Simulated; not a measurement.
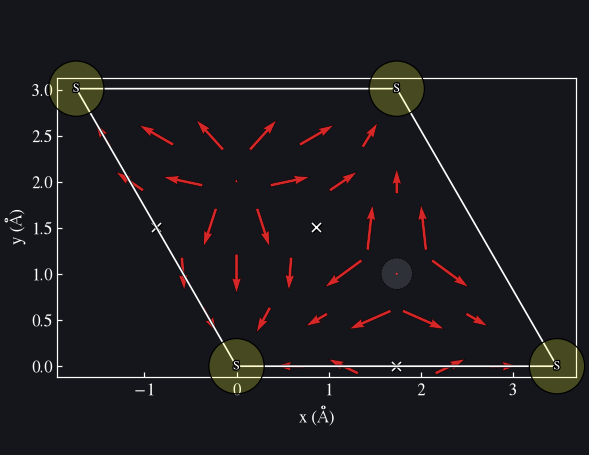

N on a two-dimensional sheet of PtSeS of the 1H type (3 atoms of substrate and one adsorbate in a 1 × 1 cell). 
- N is moved over the surface cell; relaxed at each place: the height of the adsorbate's atoms; substrate rigid; the origin of the map has the adsorbate above S2.
- Places are given modulo a cell vector. The map is drawn in real space over the plane of the surface.
- The scan uses a 6 × 6 grid; 9 points were computed and 24 follow by symmetry. At 3 points there is no value.
- With one adsorbate in each 1 × 1 cell, its nearest image is 3.5 Å away, so neighbouring adsorbates interact.
- All numbers below come from DFT PBE+D3(BJ), scalar-relativistic, plane waves, PAW. Settings: cutoff 420 eV, k-mesh 9×9×1, gaussian smearing 0.1 eV, spin-polarised.

Drawn: crosses at grid points without a value, arrows along the force (downhill), their lengths compressed, labelled circles for the atoms of the top layer and small ones for the second layer, the outline of one cell of the plane.

> The arrows alone are given. Where is the energy lowest?

The arrows converge at the top site over a surface S atom, (0/6, 0/6) of the cell vectors (read from the interpolated surface).

The energy map of the same scan:

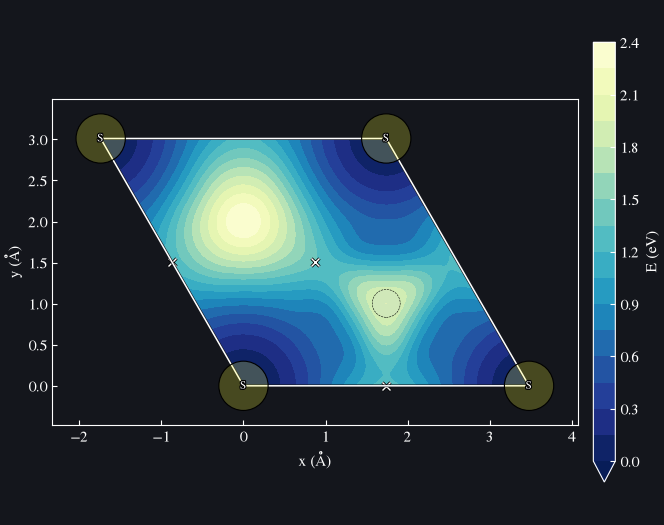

Energies are in eV, from the lowest grid point; between grid points the surface is interpolated.

Cost: the run behind this (4 atoms in its input) needed 32 min (wall time) on one thread of Arm Neoverse V1. The command was `dft run input.yaml --threads 1 --pin off --max-ram 3072MiB --backend cpu --events-out ev --progress --plain --runs-dir out`. The host was shared, and the program was a development build.
